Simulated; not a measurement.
# Band structures of BiTeBr and BiTeI

BiTeBr and BiTeI in single layers of one structure, both calculated with the PBE functional and spin–orbit coupling. They differ in one element alone, Br and I, which stand in one column of the periodic table. Each panel has its zero at its own valence-band top.

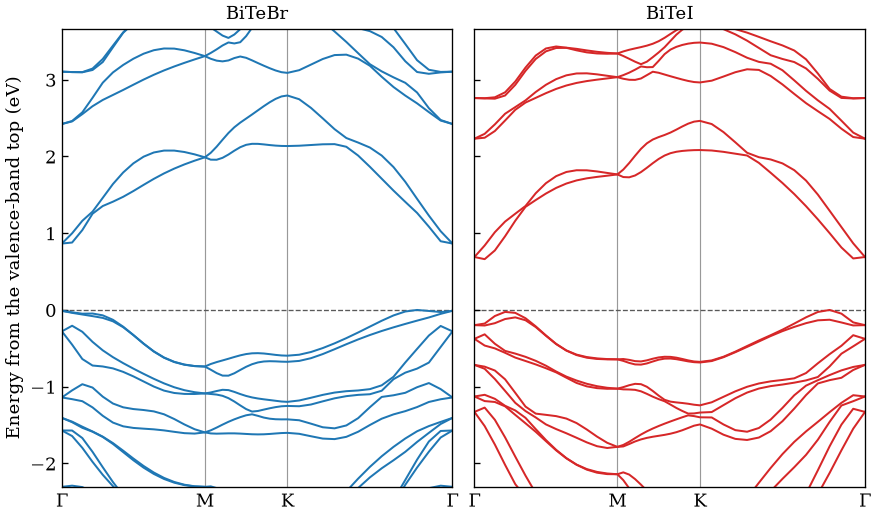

```
compound  a (Å)  gap on the path (eV)      kind                                     valence top                              conduction bottom
  BiTeBr   4.27                  0.87  indirect  between Γ and K (about 21 % of the way from Γ)                                              Γ
   BiTeI   4.34                  0.66  indirect  between Γ and K (about 21 % of the way from Γ)  between Γ and M (about 7 % of the way from Γ)
```

From BiTeBr to BiTeI the gap falls, from 0.87 to 0.66 eV. Both gaps are indirect on this path. Spin–orbit coupling is included.

What the underlying runs cost (SCF and bands, PBE, spin-orbit, 3 atoms, k-mesh 12×12×1, cutoff 420 eV), on shared hosts:

| formula | hardware | wall time |
| --- | --- | --- |
| BiTeBr | 2 threads of Arm Neoverse V1 | 2.5 min |
| BiTeI | 2 threads of Arm Neoverse N1 | 7.1 min |
